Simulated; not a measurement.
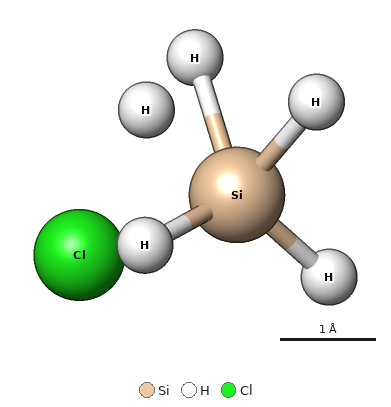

The input geometry (ball-and-stick view, seen at a tilt).

## Molecular dynamics of SiH$_{5}$Cl (part 1 of 3)

System: SiH$_{5}$Cl.
Method: RKS r2SCAN-D4/6-31G*.

It belongs to a series of runs on one base structure; here: dynamics from the highest image of the converged band.

The input:
```yaml
crystal:
  periodic: [false, false, false]
  atoms:
    - { symbol: Si, position_ang: [-0.196406, 0.0, -0.046296] }
    - { symbol: H, position_ang: [0.067456, 0.0, 1.642832] }
    - { symbol: H, position_ang: [1.304212, 0.0, -0.02962] }
    - { symbol: H, position_ang: [-0.571776, 1.292324, -0.650634] }
    - { symbol: H, position_ang: [-0.571776, -1.292324, -0.650634] }
    - { symbol: Cl, position_ang: [-2.46669, 0.0, 1.050127] }
    - { symbol: H, position_ang: [-0.823717, 0.0, 1.673426] }
basis:
  gaussian: { orbitals: "6-31G*" }
hamiltonian:
  xc: r2scan
  dispersion: d4
md:
  timestep: 0.5
  n_steps: 200
  ensemble: nve
  temperature: 100.0
  initial_velocities: maxwell_boltzmann
  seed: 9708
```

Run as:
```bash
dft run input.yaml --threads 1 --pin off --max-ram 2048MiB --backend cpu --events-out ev --progress --plain --runs-dir out
```

Output:
```
Engine: dft, aarch64-unknown-linux-gnu
Functional definition: r2SCAN
  parameter k0 = 0.174
  parameter k1 = 0.065
  parameter a1 = 4.9479
  exchange = r2scan_x(k0 = k0, k1 = k1, a1 = a1)
  correlation = r2scan_c
530 factors; integrals over basis functions are off by at most 8.0e-4 eV
mean field evaluation 1: about -20476.1169 eV, gradient 1.4e1 eV
mean field evaluation 2: about -20475.3186 eV, gradient 2.2e1 eV
mean field evaluation 4: about -20476.7771 eV, gradient 5.9e-1 eV
mean field evaluation 8: about -20476.7705 eV, gradient 8.9e-3 eV
mean field -20476.77049546 eV, -752.5074360546 hartree, gradient 3.0e-5 eV, S^2 0.000000; 0 other end points of the search recorded, 0 dependent functions left out
the calculation of the forces begins
reference -20476.77050362 eV, -752.5074363546 hartree; 18, 18 occupied and 30, 30 virtual orbitals, 530 factors
md step     0: t =     0.00 fs  T =   100.0 K  F+E_penalty+E_count = -20476.79537255 eV  E_kin = 0.064630 eV  conserved = -20476.73074255 eV  (24 SCF iters)
these checks for a lower state are left out or cut short: starts, cluster_reference, orbital_swaps, neighbouring_geometries, increment
530 factors; integrals over basis functions are off by at most 8.0e-4 eV
mean field evaluation 16: about -20476.7689 eV, gradient 3.0e-1 eV
mean field -20476.76931980 eV, -752.5073928498 hartree, gradient 1.1e-5 eV, S^2 0.000000; 0 other end points of the search recorded, 0 dependent functions left out
the calculation of the forces begins
reference -20476.76932796 eV, -752.5073931497 hartree; 18, 18 occupied and 30, 30 virtual orbitals, 530 factors
md step     1: t =     0.50 fs  T =    98.2 K  F+E_penalty+E_count = -20476.79420262 eV  E_kin = 0.063468 eV  conserved = -20476.73073444 eV  (21 SCF iters)
[... from here on the SCF iterations and repeated set-up lines of each step are left out, up to the last step ...]
md step     2: t =     1.00 fs  T =    93.1 K  F+E_penalty+E_count = -20476.79086698 eV  E_kin = 0.060163 eV  conserved = -20476.73070423 eV  (21 SCF iters)
md step     3: t =     1.50 fs  T =    85.4 K  F+E_penalty+E_count = -20476.78585736 eV  E_kin = 0.055201 eV  conserved = -20476.73065674 eV  (21 SCF iters)
md step     4: t =     2.00 fs  T =    76.3 K  F+E_penalty+E_count = -20476.77993709 eV  E_kin = 0.049337 eV  conserved = -20476.73060035 eV  (21 SCF iters)
md step     5: t =     2.50 fs  T =    67.2 K  F+E_penalty+E_count = -20476.77400274 eV  E_kin = 0.043456 eV  conserved = -20476.73054666 eV  (21 SCF iters)
md step     6: t =     3.00 fs  T =    59.4 K  F+E_penalty+E_count = -20476.76890401 eV  E_kin = 0.038397 eV  conserved = -20476.73050709 eV  (20 SCF iters)
md step     7: t =     3.50 fs  T =    53.8 K  F+E_penalty+E_count = -20476.76526603 eV  E_kin = 0.034776 eV  conserved = -20476.73048997 eV  (20 SCF iters)
md step     8: t =     4.00 fs  T =    50.8 K  F+E_penalty+E_count = -20476.76336038 eV  E_kin = 0.032862 eV  conserved = -20476.73049806 eV  (21 SCF iters)
md step     9: t =     4.50 fs  T =    50.3 K  F+E_penalty+E_count = -20476.76306176 eV  E_kin = 0.032534 eV  conserved = -20476.73052794 eV  (21 SCF iters)
md step    10: t =     5.00 fs  T =    51.6 K  F+E_penalty+E_count = -20476.76390157 eV  E_kin = 0.033330 eV  conserved = -20476.73057109 eV  (21 SCF iters)
md step    11: t =     5.50 fs  T =    53.5 K  F+E_penalty+E_count = -20476.76519997 eV  E_kin = 0.034584 eV  conserved = -20476.73061620 eV  (21 SCF iters)
md step    12: t =     6.00 fs  T =    55.1 K  F+E_penalty+E_count = -20476.76623775 eV  E_kin = 0.035585 eV  conserved = -20476.73065295 eV  (21 SCF iters)
md step    13: t =     6.50 fs  T =    55.3 K  F+E_penalty+E_count = -20476.76641934 eV  E_kin = 0.035745 eV  conserved = -20476.73067434 eV  (21 SCF iters)
md step    14: t =     7.00 fs  T =    53.7 K  F+E_penalty+E_count = -20476.76539007 eV  E_kin = 0.034713 eV  conserved = -20476.73067693 eV  (21 SCF iters)
md step    15: t =     7.50 fs  T =    50.2 K  F+E_penalty+E_count = -20476.76309208 eV  E_kin = 0.032431 eV  conserved = -20476.73066128 eV  (21 SCF iters)
md step    16: t =     8.00 fs  T =    45.1 K  F+E_penalty+E_count = -20476.75975737 eV  E_kin = 0.029126 eV  conserved = -20476.73063117 eV  (21 SCF iters)
md step    17: t =     8.50 fs  T =    39.1 K  F+E_penalty+E_count = -20476.75585115 eV  E_kin = 0.025259 eV  conserved = -20476.73059221 eV  (21 SCF iters)
md step    18: t =     9.00 fs  T =    33.2 K  F+E_penalty+E_count = -20476.75198318 eV  E_kin = 0.021432 eV  conserved = -20476.73055081 eV  (21 SCF iters)
md step    19: t =     9.50 fs  T =    28.3 K  F+E_penalty+E_count = -20476.74880465 eV  E_kin = 0.018291 eV  conserved = -20476.73051372 eV  (21 SCF iters)
md step    20: t =    10.00 fs  T =    25.4 K  F+E_penalty+E_count = -20476.74690292 eV  E_kin = 0.016416 eV  conserved = -20476.73048655 eV  (22 SCF iters)
md step    21: t =    10.50 fs  T =    25.1 K  F+E_penalty+E_count = -20476.74670901 eV  E_kin = 0.016235 eV  conserved = -20476.73047366 eV  (21 SCF iters)
md step    22: t =    11.00 fs  T =    27.8 K  F+E_penalty+E_count = -20476.74842703 eV  E_kin = 0.017950 eV  conserved = -20476.73047745 eV  (23 SCF iters)
md step    23: t =    11.50 fs  T =    33.3 K  F+E_penalty+E_count = -20476.75199666 eV  E_kin = 0.021499 eV  conserved = -20476.73049796 eV  (20 SCF iters)
md step    24: t =    12.00 fs  T =    41.1 K  F+E_penalty+E_count = -20476.75709479 eV  E_kin = 0.026563 eV  conserved = -20476.73053214 eV  (20 SCF iters)
md step    25: t =    12.50 fs  T =    50.4 K  F+E_penalty+E_count = -20476.76318083 eV  E_kin = 0.032606 eV  conserved = -20476.73057508 eV  (21 SCF iters)
md step    26: t =    13.00 fs  T =    60.3 K  F+E_penalty+E_count = -20476.76957773 eV  E_kin = 0.038958 eV  conserved = -20476.73062003 eV  (20 SCF iters)
md step    27: t =    13.50 fs  T =    69.5 K  F+E_penalty+E_count = -20476.77558041 eV  E_kin = 0.044921 eV  conserved = -20476.73065923 eV  (21 SCF iters)
md step    28: t =    14.00 fs  T =    77.2 K  F+E_penalty+E_count = -20476.78057689 eV  E_kin = 0.049891 eV  conserved = -20476.73068574 eV  (20 SCF iters)
md step    29: t =    14.50 fs  T =    82.7 K  F+E_penalty+E_count = -20476.78416196 eV  E_kin = 0.053468 eV  conserved = -20476.73069372 eV  (21 SCF iters)
md step    30: t =    15.00 fs  T =    85.9 K  F+E_penalty+E_count = -20476.78622708 eV  E_kin = 0.055547 eV  conserved = -20476.73068014 eV  (21 SCF iters)
md step    31: t =    15.50 fs  T =    87.2 K  F+E_penalty+E_count = -20476.78700522 eV  E_kin = 0.056359 eV  conserved = -20476.73064577 eV  (21 SCF iters)
md step    32: t =    16.00 fs  T =    87.4 K  F+E_penalty+E_count = -20476.78705518 eV  E_kin = 0.056459 eV  conserved = -20476.73059603 eV  (21 SCF iters)
md step    33: t =    16.50 fs  T =    87.6 K  F+E_penalty+E_count = -20476.78717595 eV  E_kin = 0.056636 eV  conserved = -20476.73053979 eV  (21 SCF iters)
md step    34: t =    17.00 fs  T =    89.4 K  F+E_penalty+E_count = -20476.78826071 eV  E_kin = 0.057772 eV  conserved = -20476.73048899 eV  (20 SCF iters)
md step    35: t =    17.50 fs  T =    93.9 K  F+E_penalty+E_count = -20476.79111240 eV  E_kin = 0.060657 eV  conserved = -20476.73045520 eV  (21 SCF iters)
md step    36: t =    18.00 fs  T =   101.8 K  F+E_penalty+E_count = -20476.79626583 eV  E_kin = 0.065819 eV  conserved = -20476.73044657 eV  (21 SCF iters)
md step    37: t =    18.50 fs  T =   113.6 K  F+E_penalty+E_count = -20476.80386470 eV  E_kin = 0.073399 eV  conserved = -20476.73046522 eV  (22 SCF iters)
md step    38: t =    19.00 fs  T =   128.6 K  F+E_penalty+E_count = -20476.81363297 eV  E_kin = 0.083127 eV  conserved = -20476.73050604 eV  (27 SCF iters)
md step    39: t =    19.50 fs  T =   146.1 K  F+E_penalty+E_count = -20476.82495841 eV  E_kin = 0.094401 eV  conserved = -20476.73055773 eV  (26 SCF iters)
md step    40: t =    20.00 fs  T =   164.7 K  F+E_penalty+E_count = -20476.83707378 eV  E_kin = 0.106469 eV  conserved = -20476.73060434 eV  (26 SCF iters)
md step    41: t =    20.50 fs  T =   183.6 K  F+E_penalty+E_count = -20476.84930024 eV  E_kin = 0.118669 eV  conserved = -20476.73063106 eV  (26 SCF iters)
md step    42: t =    21.00 fs  T =   202.2 K  F+E_penalty+E_count = -20476.86128526 eV  E_kin = 0.130659 eV  conserved = -20476.73062646 eV  (26 SCF iters)
md step    43: t =    21.50 fs  T =   220.6 K  F+E_penalty+E_count = -20476.87317014 eV  E_kin = 0.142582 eV  conserved = -20476.73058851 eV  (23 SCF iters)
md step    44: t =    22.00 fs  T =   240.0 K  F+E_penalty+E_count = -20476.88561084 eV  E_kin = 0.155084 eV  conserved = -20476.73052715 eV  (26 SCF iters)
md step    45: t =    22.50 fs  T =   261.7 K  F+E_penalty+E_count = -20476.89961518 eV  E_kin = 0.169153 eV  conserved = -20476.73046222 eV  (26 SCF iters)
md step    46: t =    23.00 fs  T =   287.5 K  F+E_penalty+E_count = -20476.91623353 eV  E_kin = 0.185819 eV  conserved = -20476.73041486 eV  (26 SCF iters)
md step    47: t =    23.50 fs  T =   318.5 K  F+E_penalty+E_count = -20476.93623428 eV  E_kin = 0.205837 eV  conserved = -20476.73039696 eV  (24 SCF iters)
md step    48: t =    24.00 fs  T =   355.1 K  F+E_penalty+E_count = -20476.95992931 eV  E_kin = 0.229526 eV  conserved = -20476.73040379 eV  (25 SCF iters)
md step    49: t =    24.50 fs  T =   397.4 K  F+E_penalty+E_count = -20476.98724645 eV  E_kin = 0.256828 eV  conserved = -20476.73041810 eV  (25 SCF iters)
md step    50: t =    25.00 fs  T =   444.9 K  F+E_penalty+E_count = -20477.01799050 eV  E_kin = 0.287568 eV  conserved = -20476.73042201 eV  (25 SCF iters)
md step    51: t =    25.50 fs  T =   497.8 K  F+E_penalty+E_count = -20477.05211926 eV  E_kin = 0.321712 eV  conserved = -20476.73040737 eV  (25 SCF iters)
md step    52: t =    26.00 fs  T =   556.2 K  F+E_penalty+E_count = -20477.08986881 eV  E_kin = 0.359488 eV  conserved = -20476.73038103 eV  (25 SCF iters)
md step    53: t =    26.50 fs  T =   620.9 K  F+E_penalty+E_count = -20477.13165777 eV  E_kin = 0.401298 eV  conserved = -20476.73035974 eV  (25 SCF iters)
md step    54: t =    27.00 fs  T =   692.3 K  F+E_penalty+E_count = -20477.17782648 eV  E_kin = 0.447462 eV  conserved = -20476.73036449 eV  (25 SCF iters)
md step    55: t =    27.50 fs  T =   770.4 K  F+E_penalty+E_count = -20477.22832461 eV  E_kin = 0.497915 eV  conserved = -20476.73040945 eV  (25 SCF iters)
md step    56: t =    28.00 fs  T =   854.1 K  F+E_penalty+E_count = -20477.28250688 eV  E_kin = 0.552015 eV  conserved = -20476.73049165 eV  (25 SCF iters)
md step    57: t =    28.50 fs  T =   941.7 K  F+E_penalty+E_count = -20477.33918925 eV  E_kin = 0.608603 eV  conserved = -20476.73058613 eV  (25 SCF iters)
md step    58: t =    29.00 fs  T =  1031.1 K  F+E_penalty+E_count = -20477.39703207 eV  E_kin = 0.666379 eV  conserved = -20476.73065337 eV  (25 SCF iters)
md step    59: t =    29.50 fs  T =  1121.0 K  F+E_penalty+E_count = -20477.45514298 eV  E_kin = 0.724485 eV  conserved = -20476.73065763 eV  (25 SCF iters)
md step    60: t =    30.00 fs  T =  1211.5 K  F+E_penalty+E_count = -20477.51360541 eV  E_kin = 0.783013 eV  conserved = -20476.73059267 eV  (25 SCF iters, 3 dispersion substeps)
md step    61: t =    30.50 fs  T =  1304.4 K  F+E_penalty+E_count = -20477.57353061 eV  E_kin = 0.843031 eV  conserved = -20476.73049989 eV  (25 SCF iters, 3 dispersion substeps)
md step    62: t =    31.00 fs  T =  1401.8 K  F+E_penalty+E_count = -20477.63642528 eV  E_kin = 0.905982 eV  conserved = -20476.73044346 eV  (23 SCF iters, 3 dispersion substeps)
md step    63: t =    31.50 fs  T =  1505.1 K  F+E_penalty+E_count = -20477.70321119 eV  E_kin = 0.972745 eV  conserved = -20476.73046656 eV  (25 SCF iters, 3 dispersion substeps)
md step    64: t =    32.00 fs  T =  1613.8 K  F+E_penalty+E_count = -20477.77358273 eV  E_kin = 1.043028 eV  conserved = -20476.73055456 eV  (25 SCF iters, 3 dispersion substeps)
md step    65: t =    32.50 fs  T =  1726.1 K  F+E_penalty+E_count = -20477.84621803 eV  E_kin = 1.115562 eV  conserved = -20476.73065614 eV  (25 SCF iters, 3 dispersion substeps)
md step    66: t =    33.00 fs  T =  1839.5 K  F+E_penalty+E_count = -20477.91959731 eV  E_kin = 1.188880 eV  conserved = -20476.73071772 eV  (25 SCF iters, 3 dispersion substeps)
md step    67: t =    33.50 fs  T =  1952.8 K  F+E_penalty+E_count = -20477.99281392 eV  E_kin = 1.262089 eV  conserved = -20476.73072540 eV  (25 SCF iters, 3 dispersion substeps)
md step    68: t =    34.00 fs  T =  2065.7 K  F+E_penalty+E_count = -20478.06579550 eV  E_kin = 1.335093 eV  conserved = -20476.73070218 eV  (25 SCF iters, 3 dispersion substeps)
md step    69: t =    34.50 fs  T =  2178.9 K  F+E_penalty+E_count = -20478.13890662 eV  E_kin = 1.408206 eV  conserved = -20476.73070025 eV  (25 SCF iters, 3 dispersion substeps)
md step    70: t =    35.00 fs  T =  2292.3 K  F+E_penalty+E_count = -20478.21225558 eV  E_kin = 1.481510 eV  conserved = -20476.73074541 eV  (25 SCF iters, 3 dispersion substeps)
md step    71: t =    35.50 fs  T =  2405.1 K  F+E_penalty+E_count = -20478.28523860 eV  E_kin = 1.554407 eV  conserved = -20476.73083188 eV  (25 SCF iters, 3 dispersion substeps)
md step    72: t =    36.00 fs  T =  2515.4 K  F+E_penalty+E_count = -20478.35660987 eV  E_kin = 1.625689 eV  conserved = -20476.73092097 eV  (25 SCF iters, 3 dispersion substeps)
md step    73: t =    36.50 fs  T =  2621.1 K  F+E_penalty+E_count = -20478.42499470 eV  E_kin = 1.694000 eV  conserved = -20476.73099484 eV  (25 SCF iters, 3 dispersion substeps)
md step    74: t =    37.00 fs  T =  2720.8 K  F+E_penalty+E_count = -20478.48941658 eV  E_kin = 1.758433 eV  conserved = -20476.73098331 eV  (25 SCF iters, 3 dispersion substeps)
md step    75: t =    37.50 fs  T =  2814.8 K  F+E_penalty+E_count = -20478.55009096 eV  E_kin = 1.819193 eV  conserved = -20476.73089798 eV  (25 SCF iters, 3 dispersion substeps)
md step    76: t =    38.00 fs  T =  2905.2 K  F+E_penalty+E_count = -20478.60839496 eV  E_kin = 1.877614 eV  conserved = -20476.73078070 eV  (25 SCF iters, 3 dispersion substeps)
md step    77: t =    38.50 fs  T =  2994.5 K  F+E_penalty+E_count = -20478.66608159 eV  E_kin = 1.935360 eV  conserved = -20476.73072208 eV  (25 SCF iters, 3 dispersion substeps)
md step    78: t =    39.00 fs  T =  3084.3 K  F+E_penalty+E_count = -20478.72410843 eV  E_kin = 1.993357 eV  conserved = -20476.73075186 eV  (24 SCF iters, 3 dispersion substeps)
md step    79: t =    39.50 fs  T =  3173.7 K  F+E_penalty+E_count = -20478.78202886 eV  E_kin = 2.051173 eV  conserved = -20476.73085623 eV  (25 SCF iters, 3 dispersion substeps)
md step    80: t =    40.00 fs  T =  3260.7 K  F+E_penalty+E_count = -20478.83832847 eV  E_kin = 2.107381 eV  conserved = -20476.73094756 eV  (25 SCF iters, 3 dispersion substeps)
md step    81: t =    40.50 fs  T =  3343.0 K  F+E_penalty+E_count = -20478.89156030 eV  E_kin = 2.160565 eV  conserved = -20476.73099574 eV  (23 SCF iters, 3 dispersion substeps)
md step    82: t =    41.00 fs  T =  3419.6 K  F+E_penalty+E_count = -20478.94105364 eV  E_kin = 2.210075 eV  conserved = -20476.73097907 eV  (26 SCF iters, 3 dispersion substeps)
md step    83: t =    41.50 fs  T =  3490.7 K  F+E_penalty+E_count = -20478.98701121 eV  E_kin = 2.256065 eV  conserved = -20476.73094597 eV  (26 SCF iters, 3 dispersion substeps)
md step    84: t =    42.00 fs  T =  3557.1 K  F+E_penalty+E_count = -20479.02991142 eV  E_kin = 2.298965 eV  conserved = -20476.73094666 eV  (26 SCF iters, 3 dispersion substeps)
md step    85: t =    42.50 fs  T =  3618.7 K  F+E_penalty+E_count = -20479.06978870 eV  E_kin = 2.338789 eV  conserved = -20476.73100003 eV  (26 SCF iters, 3 dispersion substeps)
md step    86: t =    43.00 fs  T =  3674.4 K  F+E_penalty+E_count = -20479.10584460 eV  E_kin = 2.374738 eV  conserved = -20476.73110648 eV  (26 SCF iters, 3 dispersion substeps)
md step    87: t =    43.50 fs  T =  3721.6 K  F+E_penalty+E_count = -20479.13651724 eV  E_kin = 2.405293 eV  conserved = -20476.73122392 eV  (26 SCF iters, 3 dispersion substeps)
md step    88: t =    44.00 fs  T =  3758.0 K  F+E_penalty+E_count = -20479.16007873 eV  E_kin = 2.428780 eV  conserved = -20476.73129843 eV  (26 SCF iters, 3 dispersion substeps)
md step    89: t =    44.50 fs  T =  3781.8 K  F+E_penalty+E_count = -20479.17546852 eV  E_kin = 2.444178 eV  conserved = -20476.73129075 eV  (26 SCF iters, 3 dispersion substeps)
md step    90: t =    45.00 fs  T =  3793.5 K  F+E_penalty+E_count = -20479.18293688 eV  E_kin = 2.451739 eV  conserved = -20476.73119804 eV  (26 SCF iters, 3 dispersion substeps)
md step    91: t =    45.50 fs  T =  3795.3 K  F+E_penalty+E_count = -20479.18400909 eV  E_kin = 2.452929 eV  conserved = -20476.73108011 eV  (26 SCF iters, 3 dispersion substeps)
md step    92: t =    46.00 fs  T =  3790.2 K  F+E_penalty+E_count = -20479.18060925 eV  E_kin = 2.449599 eV  conserved = -20476.73100989 eV  (26 SCF iters, 3 dispersion substeps)
md step    93: t =    46.50 fs  T =  3779.8 K  F+E_penalty+E_count = -20479.17390248 eV  E_kin = 2.442866 eV  conserved = -20476.73103694 eV  (26 SCF iters, 3 dispersion substeps)
```

Run time: the r2SCAN-D4/6-31G* dynamics run behind this (7 atoms in its input) took 6.1 min on one thread of Arm Neoverse V2, with a peak memory of 0.1 GiB. The host was shared, and the program was a development build.
